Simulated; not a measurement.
# Thickness series of a TiC/SiC/Au junction, part 6 of 7

How fast does the current through TiC/SiC/Au fall with each added layer? The lower electrode is TiC rock salt(111), the upper one Au fcc(111); the barrier is SiC wurtzite(0001) (whole bilayers). In the first transport cell, after relaxation, the nearest pair of electrode and barrier is C–C at 2.88 Å, at a slant, too long for a bond, at the lower face and Au–Si at 2.85 Å, at a slant, at the upper one. A gap without bonds adds to the barrier. All share a net of side 3.062 Å, which strains the lower electrode by +0.0 %, the upper one by +4.1 % and the barrier by -0.9 %, against typed lattice constants near PBE's. The first steps treat the bulk electrodes alone.

PBE DFT, plane waves, PAW files (the session's first sound run).

So far, transmission at the Fermi level (a spin, zone mean): step 5 (the open system: T(E)) 0.0393; step 6 (conductance, atomic planes in the barrier 4, gap between the electrodes 7.55 Å) 0.112; step 7 (conductance on a fine mesh, 31 atoms) 0.0293.

### 8. Conductance on a fine mesh, atomic planes in the barrier 12, gap between the electrodes 17.67 Å

Level of this step: PBE DFT, plane waves, PAW files; ballistic transmission by layer matching between semi-infinite leads.

System of this step: TiC/SiC/Au. The cell holds 35 atoms: 14 C, 7 Ti, 6 Si and 8 Au. Cell: a = 3.062 Å, b = 3.062 Å, c = 64.783 Å, α = 90.0°, β = 90.0°, γ = 120.0°. Regions: left electrode, 15 atoms (8 C and 7 Ti); barrier, 12 atoms (6 C and 6 Si); right electrode, 8 atoms (8 Au). Vacuum lies along c.

Barrier layers are added or taken out in the middle, and the relaxed faces stay.

input.yaml

```yaml
crystal:
  lattice:
    - [3.062, 0.0, 0.0]
    - [-1.531, 2.6517697864, 0.0]
    - [0.0, 0.0, 64.782899668]
  atoms:
    - { symbol: C, position: [0.66666667, 0.33333333, 0.108053206] }
    - { symbol: Ti, position: [0.0, 0.0, 0.1273692538] }
    - { symbol: C, position: [0.33333333, 0.66666667, 0.1466853017] }
    - { symbol: Ti, position: [0.66666667, 0.33333333, 0.1660013496] }
    - { symbol: C, position: [0.0, 0.0, 0.1853173974] }
    - { symbol: Ti, position: [0.33333333, 0.66666667, 0.2046334453] }
    - { symbol: C, position: [0.66666667, 0.33333333, 0.2239494932] }
    - { symbol: Ti, position: [0.0, 0.0, 0.2432655411] }
    - { symbol: C, position: [0.33333333, 0.66666667, 0.2625815889] }
    - { symbol: Ti, position: [0.66666667, 0.33333333, 0.2818976368] }
    - { symbol: C, position: [0.0, 0.0, 0.3012136847] }
    - { symbol: Ti, position: [0.33333333, 0.66666667, 0.3205297326] }
    - { symbol: C, position: [0.66666667, 0.33333333, 0.3398457804] }
    - { symbol: Ti, position: [0.0, 0.0, 0.3591618283] }
    - { symbol: C, position: [0.33333333, 0.66666667, 0.3731637023] }
    - { symbol: C, position: [0.66666667, 0.33333333, 0.4081691198] }
    - { symbol: Si, position: [0.0, 0.0, 0.4143045363] }
    - { symbol: C, position: [0.0, 0.0, 0.4449388891] }
    - { symbol: Si, position: [0.66666667, 0.33333333, 0.4539380324] }
    - { symbol: C, position: [0.66666667, 0.33333333, 0.4838706356] }
    - { symbol: Si, position: [0.0, 0.0, 0.493196354] }
    - { symbol: C, position: [0.0, 0.0, 0.5230870616] }
    - { symbol: Si, position: [0.66666667, 0.33333333, 0.5320862049] }
    - { symbol: C, position: [0.66666667, 0.33333333, 0.5620188081] }
    - { symbol: Si, position: [0.0, 0.0, 0.5713445265] }
    - { symbol: C, position: [0.0, 0.0, 0.6012352341] }
    - { symbol: Si, position: [0.66666667, 0.33333333, 0.6114947526] }
    - { symbol: Au, position: [0.0, 0.0, 0.6459629204] }
    - { symbol: Au, position: [0.33333333, 0.66666667, 0.6820911902] }
    - { symbol: Au, position: [0.66666667, 0.33333333, 0.7170671242] }
    - { symbol: Au, position: [0.0, 0.0, 0.7520430581] }
    - { symbol: Au, position: [0.33333333, 0.66666667, 0.7870189921] }
    - { symbol: Au, position: [0.66666667, 0.33333333, 0.8219949261] }
    - { symbol: Au, position: [0.0, 0.0, 0.8569708601] }
    - { symbol: Au, position: [0.33333333, 0.66666667, 0.891946794] }
kpoints:
  mp_grid: { grid: [12, 12, 1] }
scf:
  occupations: { method: fermi_dirac, width: 0.1 }
  max_iter: 150
hamiltonian:
  xc: pbe
output:
  transmission:
    kmesh: [30, 30]
    e_range: [-0.26, 0.27]
    de: 0.0375
    leads: [[6, 8], [31, 32]]
```

Launch:

```sh
$ dft run input.yaml --threads 4 --pin off --max-ram 12288MiB --backend cpu --events-out ev --progress --plain --runs-dir out
```

Numbers of over 12 decimals in the logs are rounded to 6 here.

Log:

```text
[...]
Crystal: 35 atoms, lattice volume = 526.019 Å³
Basis set: ecut = 420 eV, 10201 PW (Γ)
Bands: 193, of which v1, the nominal top of the filled ones, is band 158 counted from 1 (157 counted from 0)
Symmetry: 6 space group operations
[...]
k-points: 19 of 144 (time reversal used)
[...]
channels       : 3.600000e-1 a spin
[...]
slowest decay  : 0.0073 /Å at (0.2333, 0.0667)
[...]
filled         : 17.7 meV under the level at which it is neutral
    channels       : 8.777778e-1 a spin
[...]
slowest decay  : 0.1076 /Å at (0.3000, 0.2667)
  junction   : crystal 0 to crystal 1, 15.66 to 49.15 Å
    transmission   : 2.519955e-3 a spin
[...]
resistance     : 4.3813e-1 Ω µm² beyond half of each lead's own
[key lines of the parts left out:]
SCF converged after 12 iterations
Free energy (F): -130022.887164 eV
Fermi energy:    10.539986 eV
```

Run time: 3.2 min. Hardware: 4 threads of Arm Neoverse V1, shared host; peak memory 3 GiB; 12 min of CPU time.

One spin. Table of transmission, zone mean by energy, zero at the Fermi level:

| energy (eV) | transmission, zone mean |
| --- | --- |
| -0.260 | 0.00475 |
| -0.223 | 0.00420 |
| -0.185 | 0.00429 |
| -0.147 | 0.00359 |
| -0.110 | 0.00313 |
| -0.072 | 0.00286 |
| -0.035 | 0.00280 |
| 0.003 | 0.00252 |
| 0.040 | 0.00188 |
| 0.077 | 0.00181 |
| 0.115 | 0.00170 |
| 0.152 | 0.00159 |
| 0.190 | 0.00169 |
| 0.228 | 0.00165 |
| 0.265 | 0.00146 |

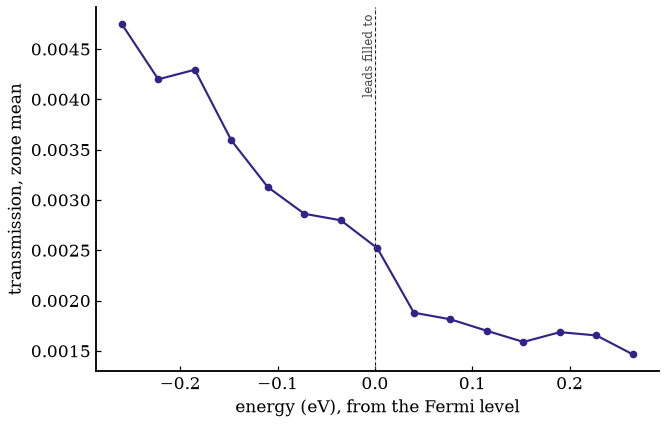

Transmission, zone mean against energy.

G = 2.3e12 S/m² (1/G = 0.440 Ω µm²), 0.083 times the step before of this kind. The largest error estimate is 42 %, from the leads' potential steps. In the worse lead the potential repeats within 44 meV, which the program flags as too much for a lead, so G carries that doubt.

### 9. Conductance on a fine mesh, atomic planes in the barrier 16, gap between the electrodes 22.74 Å

System of this step: TiC/SiC/Au. The cell holds 39 atoms: 16 C, 7 Ti, 8 Si and 8 Au. Cell: a = 3.062 Å, b = 3.062 Å, c = 69.846 Å, α = 90.0°, β = 90.0°, γ = 120.0°. Regions: left electrode, 15 atoms (8 C and 7 Ti); barrier, 16 atoms (8 C and 8 Si); right electrode, 8 atoms (8 Au). Vacuum lies along c.

Barrier layers are added or taken out in the middle, and the relaxed faces stay.

input.yaml

```yaml
crystal:
  lattice:
    - [3.062, 0.0, 0.0]
    - [-1.531, 2.6517697864, 0.0]
    - [0.0, 0.0, 69.8455648872]
  atoms:
    - { symbol: C, position: [0.66666667, 0.33333333, 0.1002211094] }
    - { symbol: Ti, position: [0.0, 0.0, 0.1181370586] }
    - { symbol: C, position: [0.33333333, 0.66666667, 0.1360530078] }
    - { symbol: Ti, position: [0.66666667, 0.33333333, 0.153968957] }
    - { symbol: C, position: [0.0, 0.0, 0.1718849062] }
    - { symbol: Ti, position: [0.33333333, 0.66666667, 0.1898008553] }
    - { symbol: C, position: [0.66666667, 0.33333333, 0.2077168045] }
    - { symbol: Ti, position: [0.0, 0.0, 0.2256327537] }
    - { symbol: C, position: [0.33333333, 0.66666667, 0.2435487029] }
    - { symbol: Ti, position: [0.66666667, 0.33333333, 0.2614646521] }
    - { symbol: C, position: [0.0, 0.0, 0.2793806013] }
    - { symbol: Ti, position: [0.33333333, 0.66666667, 0.2972965505] }
    - { symbol: C, position: [0.66666667, 0.33333333, 0.3152124996] }
    - { symbol: Ti, position: [0.0, 0.0, 0.3331284488] }
    - { symbol: C, position: [0.33333333, 0.66666667, 0.3461154152] }
    - { symbol: C, position: [0.66666667, 0.33333333, 0.3785835103] }
    - { symbol: Si, position: [0.0, 0.0, 0.3842742091] }
    - { symbol: C, position: [0.0, 0.0, 0.4126880706] }
    - { symbol: Si, position: [0.66666667, 0.33333333, 0.4210349226] }
    - { symbol: C, position: [0.66666667, 0.33333333, 0.4487978999] }
    - { symbol: Si, position: [0.0, 0.0, 0.4574476557] }
    - { symbol: C, position: [0.0, 0.0, 0.4851717741] }
    - { symbol: Si, position: [0.66666667, 0.33333333, 0.4935186262] }
    - { symbol: C, position: [0.66666667, 0.33333333, 0.5212816034] }
    - { symbol: Si, position: [0.0, 0.0, 0.5299313593] }
    - { symbol: C, position: [0.0, 0.0, 0.5576554777] }
    - { symbol: Si, position: [0.66666667, 0.33333333, 0.5660023297] }
    - { symbol: C, position: [0.66666667, 0.33333333, 0.593765307] }
    - { symbol: Si, position: [0.0, 0.0, 0.6024150628] }
    - { symbol: C, position: [0.0, 0.0, 0.6301391812] }
    - { symbol: Si, position: [0.66666667, 0.33333333, 0.6396550517] }
    - { symbol: Au, position: [0.0, 0.0, 0.6716248391] }
    - { symbol: Au, position: [0.33333333, 0.66666667, 0.7051343981] }
    - { symbol: Au, position: [0.66666667, 0.33333333, 0.7375751468] }
    - { symbol: Au, position: [0.0, 0.0, 0.7700158956] }
    - { symbol: Au, position: [0.33333333, 0.66666667, 0.8024566443] }
    - { symbol: Au, position: [0.66666667, 0.33333333, 0.8348973931] }
    - { symbol: Au, position: [0.0, 0.0, 0.8673381418] }
    - { symbol: Au, position: [0.33333333, 0.66666667, 0.8997788906] }
kpoints:
  mp_grid: { grid: [12, 12, 1] }
scf:
  occupations: { method: fermi_dirac, width: 0.1 }
  max_iter: 150
hamiltonian:
  xc: pbe
output:
  transmission:
    kmesh: [30, 30]
    e_range: [-0.26, 0.27]
    de: 0.0375
    leads: [[6, 8], [35, 36]]
```

Log:

```text
[...]
Crystal: 39 atoms, lattice volume = 567.126 Å³
Basis set: ecut = 420 eV, 10997 PW (Γ)
Bands: 205, of which v1, the nominal top of the filled ones, is band 166 counted from 1 (165 counted from 0)
Symmetry: 6 space group operations
[...]
k-points: 19 of 144 (time reversal used)
[...]
channels       : 3.600000e-1 a spin
[...]
slowest decay  : 0.0065 /Å at (0.2333, 0.0667)
[...]
filled         : 17.8 meV under the level at which it is neutral
    channels       : 8.777778e-1 a spin
[...]
slowest decay  : 0.1078 /Å at (0.3000, 0.2667)
  junction   : crystal 0 to crystal 1, 15.66 to 54.22 Å
    transmission   : 3.128758e-4 a spin
[...]
resistance     : 3.4852e0 Ω µm² beyond half of each lead's own
[key lines of the parts left out:]
SCF converged after 13 iterations
Free energy (F): -131797.148743 eV
Fermi energy:    10.537637 eV
```

Wall time 4 min (4 threads); peak memory 3.4 GiB.

One spin. Table of transmission, zone mean by energy, zero at the Fermi level:

| energy (eV) | transmission, zone mean |
| --- | --- |
| -0.260 | 7.7e-4 |
| -0.223 | 6.8e-4 |
| -0.185 | 6.2e-4 |
| -0.147 | 5.0e-4 |
| -0.110 | 4.4e-4 |
| -0.072 | 3.9e-4 |
| -0.035 | 3.4e-4 |
| 0.003 | 3.1e-4 |
| 0.040 | 2.4e-4 |
| 0.077 | 2.1e-4 |
| 0.115 | 1.9e-4 |
| 0.152 | 1.8e-4 |
| 0.190 | 1.7e-4 |
| 0.228 | 1.4e-4 |
| 0.265 | 1.1e-4 |

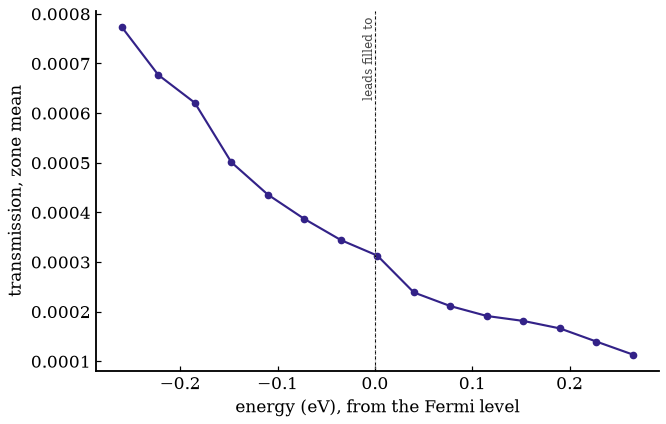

Transmission, zone mean against energy.

G = 2.9e11 S/m² (1/G = 3.49 Ω µm²), 0.13 times the step before of this kind. The largest error estimate is 41 %, from the leads' potential steps. In the worse lead the potential repeats within 44 meV, which the program flags as too much for a lead, so G carries that doubt.

### 10. Side by side

Times are for 4 threads of Arm Neoverse V1, shared host. The series side by side:

| no. | gap between the electrodes (Å) | junction conductance (S/m²) | resistance-area product beyond the leads (Ω um²) | time | memory (GiB) |
| --- | --- | --- | --- | --- | --- |
| 1 | 7.55 | 1.05e14 | 0.007471 | 2.4 min | 2.3 |
| 2 | 12.61 | 2.73e13 | 0.03454 | 2.7 min | 2.6 |
| 3 | 17.67 | 2.27e12 | 0.4381 | 3.2 min | 3.0 |
| 4 | 22.74 | 2.87e11 | 3.485 | 4 min | 3.4 |

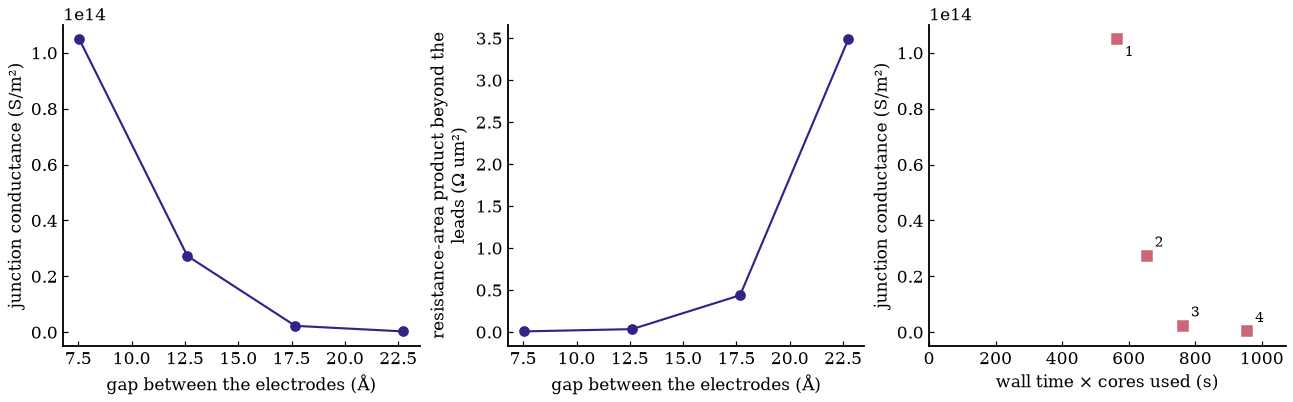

The series as plots; the last panel sets the first result against cost, with the runs numbered as in the table.

The runs together. Table of transmission, zone mean by energy, zero at the Fermi level:

| energy (eV) | 7.55 | 12.61 | 17.67 | 22.74 |
| --- | --- | --- | --- | --- |
| -0.260 | 0.0870 | 0.0262 | 0.00475 | 7.7e-4 |
| -0.223 | 0.0787 | 0.0230 | 0.00420 | 6.8e-4 |
| -0.185 | 0.0874 | 0.0255 | 0.00429 | 6.2e-4 |
| -0.147 | 0.0855 | 0.0252 | 0.00359 | 5.0e-4 |
| -0.110 | 0.0854 | 0.0252 | 0.00313 | 4.4e-4 |
| -0.072 | 0.0878 | 0.0262 | 0.00286 | 3.9e-4 |
| -0.035 | 0.104 | 0.0308 | 0.00280 | 3.4e-4 |
| 0.003 | 0.112 | 0.0293 | 0.00252 | 3.1e-4 |
| 0.040 | 0.113 | 0.0279 | 0.00188 | 2.4e-4 |
| 0.077 | 0.131 | 0.0285 | 0.00181 | 2.1e-4 |
| 0.115 | 0.140 | 0.0295 | 0.00170 | 1.9e-4 |
| 0.152 | 0.141 | 0.0313 | 0.00159 | 1.8e-4 |
| 0.190 | 0.157 | 0.0355 | 0.00169 | 1.7e-4 |
| 0.228 | 0.170 | 0.0352 | 0.00165 | 1.4e-4 |
| 0.265 | 0.187 | 0.0340 | 0.00146 | 1.1e-4 |

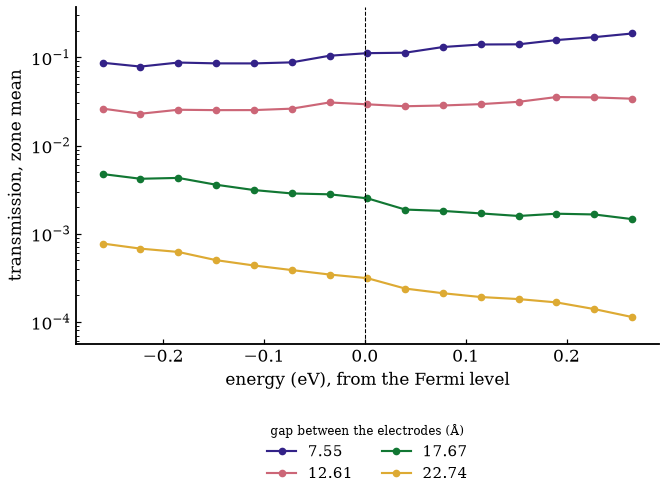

Transmission, zone mean against energy.

### 11. Fit against thickness

This step: Fit of the logarithm of the conductance against the barrier's thickness, from PBE DFT, plane waves, PAW files.

No new run: the logarithm is fitted against the thickness.

This step gave:

| Quantity | Value |
| --- | --- |
| decay constant of the conductance | 0.4 Å⁻¹ |
| r.m.s. misfit of ln G | 0.25 |

From the end points alone, β = ln(1.05e+14 / 2.87e+11) / 15.19 Å = 5.90 / 15.19 Å = 0.39 Å⁻¹. One end point carries an error estimate of 41 %; a factor of 1.4 on it would move β by 0.02 Å⁻¹.

### 12. A check of the settings, 31 atoms

This step: PBE DFT, plane waves, PAW files; ballistic transmission by layer matching between semi-infinite leads; changed: output.transmission.leads = null.

System of this step: TiC/SiC/Au. The cell holds 31 atoms: 12 C, 7 Ti, 4 Si and 8 Au. Cell: a = 3.062 Å, b = 3.062 Å, c = 59.720 Å, α = 90.0°, β = 90.0°, γ = 120.0°. Regions: left electrode, 15 atoms (8 C and 7 Ti); barrier, 8 atoms (4 C and 4 Si); right electrode, 8 atoms (8 Au). Vacuum lies along c.

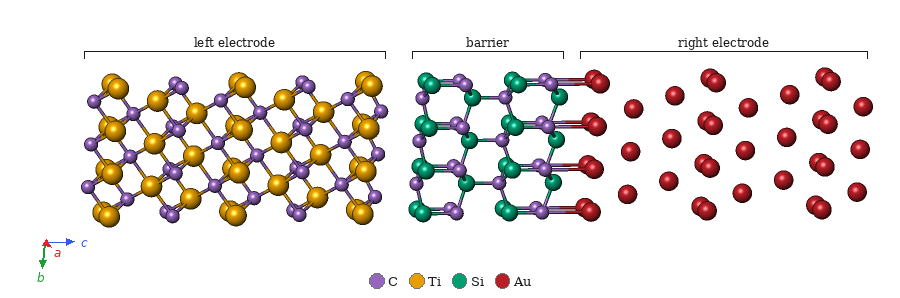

The cell of this step (carbon purple, titanium orange, silicon teal, gold red). 1×3×1 cells are drawn. Some periodic images of atoms are drawn too.

This run repeats an earlier one, its twin (the spectrum run, 8 atomic planes between the electrodes), with one setting changed (output.transmission.leads; files written aside). It is meant to test whether the program finds a usable lead, or takes the one named. Where the input is shown as a difference, that is against the step before, not the twin.

input.yaml

```yaml
crystal:
  lattice:
    - [3.062, 0.0, 0.0]
    - [-1.531, 2.6517697864, 0.0]
    - [0.0, 0.0, 59.7202344489]
  atoms:
    - { symbol: C, position: [0.66666667, 0.33333333, 0.1172132036] }
    - { symbol: Ti, position: [0.0, 0.0, 0.1381667314] }
    - { symbol: C, position: [0.33333333, 0.66666667, 0.1591202592] }
    - { symbol: Ti, position: [0.66666667, 0.33333333, 0.1800737869] }
    - { symbol: C, position: [0.0, 0.0, 0.2010273147] }
    - { symbol: Ti, position: [0.33333333, 0.66666667, 0.2219808425] }
    - { symbol: C, position: [0.66666667, 0.33333333, 0.2429343703] }
    - { symbol: Ti, position: [0.0, 0.0, 0.2638878981] }
    - { symbol: C, position: [0.33333333, 0.66666667, 0.2848414258] }
    - { symbol: Ti, position: [0.66666667, 0.33333333, 0.3057949536] }
    - { symbol: C, position: [0.0, 0.0, 0.3267484814] }
    - { symbol: Ti, position: [0.33333333, 0.66666667, 0.3477020092] }
    - { symbol: C, position: [0.66666667, 0.33333333, 0.3686555369] }
    - { symbol: Ti, position: [0.0, 0.0, 0.3896090647] }
    - { symbol: C, position: [0.33333333, 0.66666667, 0.40479792] }
    - { symbol: C, position: [0.66666667, 0.33333333, 0.4427708528] }
    - { symbol: Si, position: [0.0, 0.0, 0.4494263871] }
    - { symbol: C, position: [0.0, 0.0, 0.4826577068] }
    - { symbol: Si, position: [0.66666667, 0.33333333, 0.4924197348] }
    - { symbol: C, position: [0.66666667, 0.33333333, 0.5248898155] }
    - { symbol: Si, position: [0.0, 0.0, 0.5350061033] }
    - { symbol: C, position: [0.0, 0.0, 0.5674307367] }
    - { symbol: Si, position: [0.66666667, 0.33333333, 0.5785599856] }
    - { symbol: Au, position: [0.0, 0.0, 0.6159501244] }
    - { symbol: Au, position: [0.33333333, 0.66666667, 0.6551410971] }
    - { symbol: Au, position: [0.66666667, 0.33333333, 0.693082047] }
    - { symbol: Au, position: [0.0, 0.0, 0.7310229969] }
    - { symbol: Au, position: [0.33333333, 0.66666667, 0.7689639468] }
    - { symbol: Au, position: [0.66666667, 0.33333333, 0.8069048966] }
    - { symbol: Au, position: [0.0, 0.0, 0.8448458465] }
    - { symbol: Au, position: [0.33333333, 0.66666667, 0.8827867964] }
kpoints:
  mp_grid: { grid: [12, 12, 1] }
scf:
  occupations: { method: fermi_dirac, width: 0.1 }
  max_iter: 150
hamiltonian:
  xc: pbe
output:
  transmission: { kmesh: [12, 12], e_range: [-2.5, 2.5], de: 0.1 }
  dos: { projected: true, e_range: [-6, 5], de: 0.05 }
  write_potential: true
  write_density: true
  volumetric_format: npy
```

Log:

```text
[...]
Crystal: 31 atoms, lattice volume = 484.912 Å³
Basis set: ecut = 420 eV, 9439 PW (Γ)
Bands: 181, of which v1, the nominal top of the filled ones, is band 150 counted from 1 (149 counted from 0)
Symmetry: 6 space group operations
[...]
k-points: 19 of 144 (time reversal used)
[...]
SCF iter   1: F=—  HF=-128250.537854 eV  |F-HF|=—  |Δ(HF+E_count)|=         —  Δρ=2.50e-2  dr2=5.90e2  ethr=1.77e-3  ⟨swp⟩=7.9  Hψ=15059  notcnv=0  defer=26
[...]
SCF iter  11: F=-128248.640260 eV  HF=-128248.640260 eV  |F-HF|=2.47e-8  |Δ(HF+E_count)|=   2.51e-8  Δρ=1.84e-6  dr2=3.26e-8  ethr=3.33e-11  ⟨swp⟩=14.4  Hψ=13274  notcnv=0
SCF 1 converged in 11 iterations: F = -128248.640260 eV  dr2 = 3.26e-8
[...]
transmission: 270 of 2698 steps passed
transmission: 542 of 2698 steps passed
[...]
transmission: 2698 of 2698 steps passed
[...]
SCF converged after 11 iterations
Free energy (F): -128248.640260 eV
[...]
Internal energy: -128248.296993 eV  (E = F + TS)
E sigma→0 (E₀):  -128248.468627 eV
Entropy (-TS):   -0.343268 eV (-11.073 meV/atom)
Fermi energy:    10.544289 eV
[...]
--- Band table (eV; the first three rows and the last of 19) ---
  k-point 0: bands = [... 146 lower, 10.0251, 10.2508, 10.2508, 10.5242, 11.0059, 11.0312, 11.0312, 11.1633, ... 27 higher]
  k-point 1: bands = [... 146 lower, 9.8581, 10.1756, 10.3146, 10.4373, 10.5545, 10.8990, 10.9327, 11.0780, ... 27 higher]
  k-point 2: bands = [... 146 lower, 9.5564, 9.9131, 9.9330, 10.2823, 10.5037, 10.5323, 10.8009, 10.8805, ... 27 higher]
  k-point 18: bands = [... 146 lower, 10.4771, 10.6118, 11.0796, 11.9847, 11.9985, 12.4335, 12.4549, 12.4817, ... 27 higher]
--- Transmission ---
  basis      : 73 plane waves across, 95 finite elements along
  points     : 19, standing for a mesh of 12 x 12
[...]
channels       : 3.333333e-1 a spin
[...]
slowest decay  : 0.0632 /Å at (0.3333, 0.0833)
[...]
channels       : 8.611111e-1 a spin
[...]
slowest decay  : 0.2857 /Å at (0.3333, 0.2500)
  junction   : crystal 0 to crystal 1, 15.66 to 44.09 Å
    transmission   : 3.928718e-2 a spin
[...]
junction   : crystal 0 to crystal 0, 15.66 to 72.88 Å
    transmission   : 2.232197e-12 a spin
[...]
junction   : crystal 1 to crystal 0, 46.36 to 72.88 Å
    transmission   : 1.128468e-12 a spin
[...]
junction   : crystal 1 to crystal 1, 46.36 to 103.81 Å
    transmission   : 1.916078e-12 a spin
[...]
```

Elapsed: 3.5 min, on 4 threads; peak memory 3.1 GiB.

This number moved little. The transmission at the Fermi level, both spins, is 0.0786 against 0.0786 in the twin: no change within 1 %.

Side by side:

| quantity | this run | sound run | difference |
| --- | --- | --- | --- |
| transmission at the Fermi level (a spin, zone mean) | 0.039287 | 0.039287 | -1.0e-11 |

(Part 6 of 7 ends here.)

[Logs are printed without paths, hosts, clocks, repeated set-up lines and the standing remarks that a program may print on its own settings, such as how far it seeks lower states.]

[Hosts, paths, dates, database ids (printed as entryN), source tags and the programs' standing remarks are cut or masked in the printed files.]
